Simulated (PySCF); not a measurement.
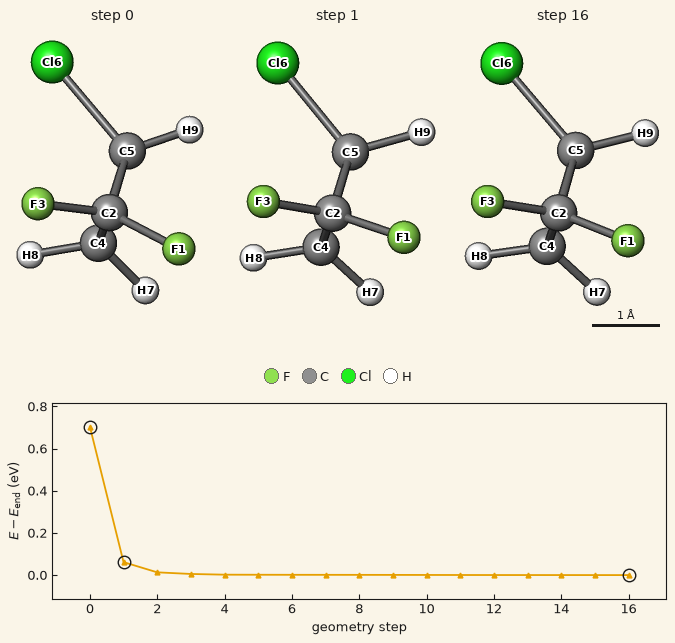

Frames of a relaxation of C3H3ClF2, marked on the history of the run. A ball-and-stick model, seen from a free direction.

The start comes from MMFF94s. Its atoms were then displaced at random by about 0.03 Å.

Theory: PySCF, PBE0-D3(BJ)/def2-SVP geometry optimisation, gas phase. 

Describe the path.

Answer. F1 moves most after the best rigid fit: 0.14 Å. Largest moves by element: F 0.14 Å, H 0.10 Å, C 0.08 Å, Cl 0.07 Å. Among the contacts that change: C2–C4 1.367 → 1.479 Å, F1–C2 1.443 → 1.336 Å, C5–H9 1.007 → 1.093 Å, C4–C5 1.462 → 1.525 Å. Among the angles between lasting bonds that change: C4–C5–H9 123.9° → 117.6°, H7–C4–H8 110.7° → 116.4°, Cl6–C5–H9 108.2° → 113.3°. The energy falls by 0.704 eV in 16 geometry steps. The run took 49 s on 1 thread of Intel(R) Xeon(R) 6975P-C (shared host). From step 0 to 1: F1 moves most (0.18 Å), energy −0.642 eV. From step 1 to 16: F1 moves most (0.06 Å), energy −0.062 eV.

```tsv
step	E − E(0), eV
0	0.0000
1	-0.6424
2	-0.6909
3	-0.6986
4	-0.7020
5	-0.7023
6	-0.7026
7	-0.7027
8	-0.7028
9	-0.7030
10	-0.7033
11	-0.7035
12	-0.7037
13	-0.7037
14	-0.7038
15	-0.7039
16	-0.7039
```
